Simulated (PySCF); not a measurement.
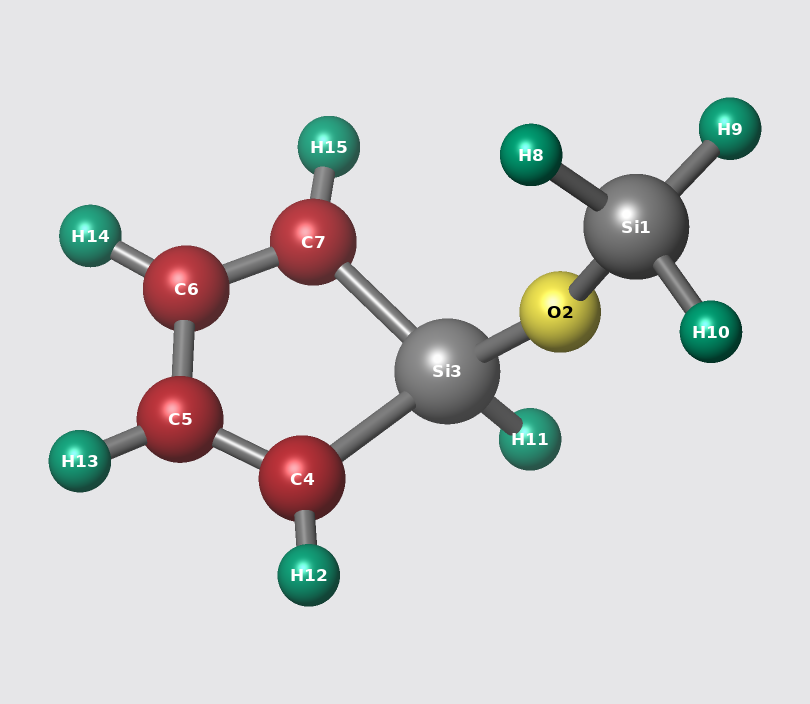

The geometry was computed by an optimisation with GFN2-xTB. No frequency run is at hand to confirm it as a minimum. Properties computed with B3LYP/pcJ-1 indirect spin-spin coupling, non-relativistic, gas phase (PySCF 2.14.0). Isotopes: 13C, 1H, 17O, 29Si.

Give the spin–spin coupling constants of these pairs, with the number of bonds between them: Si1/H10, Si1/H8, Si1/H9, O2/Si3, Si3/C7, Si1/Si3, Si3/C6, Si3/C5, Si3/H15, Si1/H11, Si3/H14, Si3/H9, Si3/H10.

```tsv
pair	bonds apart	J (Hz)
Si1, H10	1	−235.1
Si1, H8	1	−229.6
Si1, H9	1	−232.8
O2, Si3	1	−12.4
Si3, C7	1	−73.1
Si1, Si3	2	−0.8
Si3, C6	2	−14.0
Si3, C5	2	−14.0
Si3, H15	2	−14.4
Si1, H11	3	−3.6
Si3, H14	3	−19.1
Si3, H9	3	−1.4
Si3, H10	3	−2.4
```

The geometry is semi-empirical. Around Si such bond lengths and angles can be off by a tenth of an ångström or more and by several degrees, and values that hang on the shape move with them.

The B3LYP/pcJ-1 indirect spin-spin coupling run behind this (15 atoms in its input) took 79 s (wall time) on one thread (processor not recorded).
